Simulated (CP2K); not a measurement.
# Vinylacetylene: C 1s absorption

Vinylacetylene (C₄H₄) as a free molecule: its C 1s excitations, computed by linear-response time-dependent DFT in CP2K (PBE with 45 % exact exchange, aug-cc-pVDZ basis) at a relaxed geometry; the core level is corrected by the GW2X method. Each line is drawn as a Gaussian of 0.6 eV full width. Dashed lines mark the ionisation thresholds.

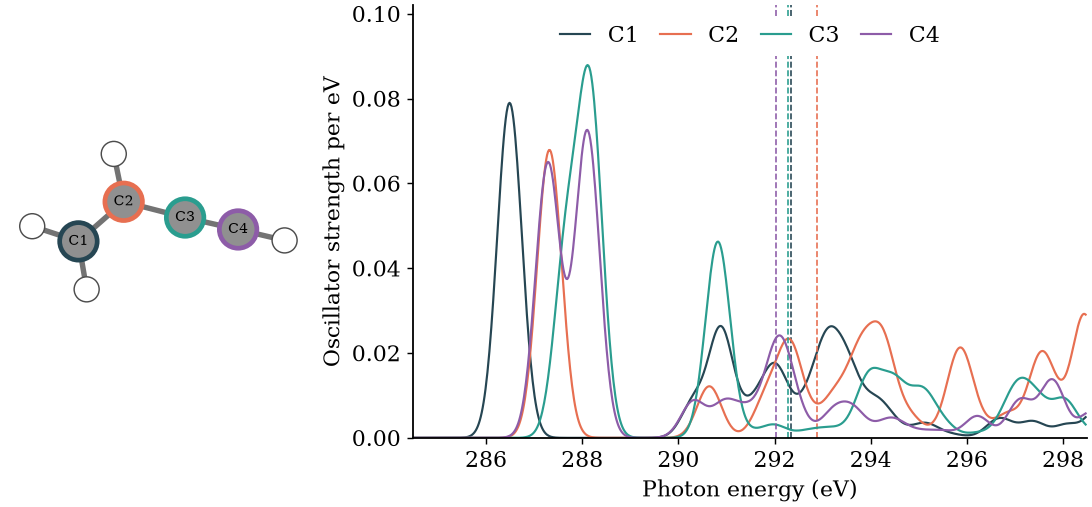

The first maxima lie at 286.5 eV for C1 (bonded to C and two H), 287.3 eV for C4 (bonded to C and H), 287.3 eV for C2 (bonded to two C and H) and 288.1 eV for C3 (bonded to two C). The level of C2 is the deepest: its ionisation energy, 292.9 eV, exceeds that of C4 by 0.8 eV. Against measured spectra such C 1s lines come out up to 2.5 eV too high, by how much varies from molecule to molecule. Vibrations aren't included. Lines above the threshold stand for a continuum and depend on the basis set.

The run (CP2K, core-level spectrum, PBEh(45%), all-electron, C4H4, 8 atoms, basis aug-cc-pVDZ) took 25 s on 2 threads of Arm Neoverse V1, shared host.
